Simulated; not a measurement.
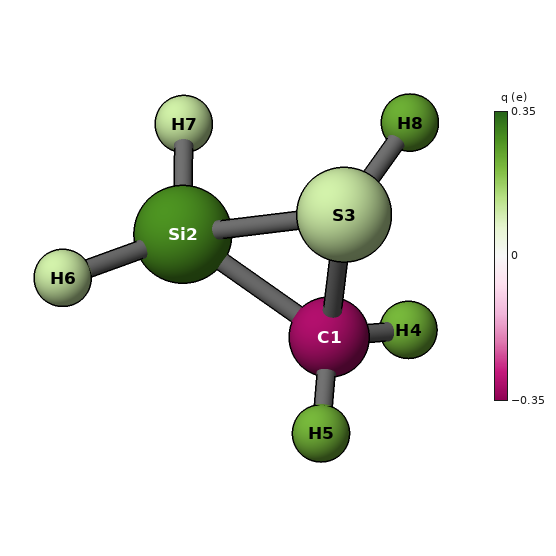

Atoms are coloured by their Mulliken charges. Charge +1, singlet. The geometry was computed by an optimisation with PBE0-D4/def2-TZVP. No frequency run is at hand to confirm it as a minimum. Method: RKS PBE0-D4/def2-TZVP.

List the Mulliken charges.

| atom | value (e) |
| --- | --- |
| C1 | −0.31 |
| Si2 | 0.28 |
| S3 | 0.11 |
| H4 | 0.23 |
| H5 | 0.22 |
| H6 | 0.11 |
| H7 | 0.11 |
| H8 | 0.24 |

Mulliken values depend strongly on the basis set and can even reverse the polarity of a bond.

Time and hardware: a run of the PBE0-D4/def2-TZVP calculation behind this (8 atoms in its input) took 11 s on 2 threads of Intel Xeon 6975P-C. The host was shared with other jobs. The program was a development build.
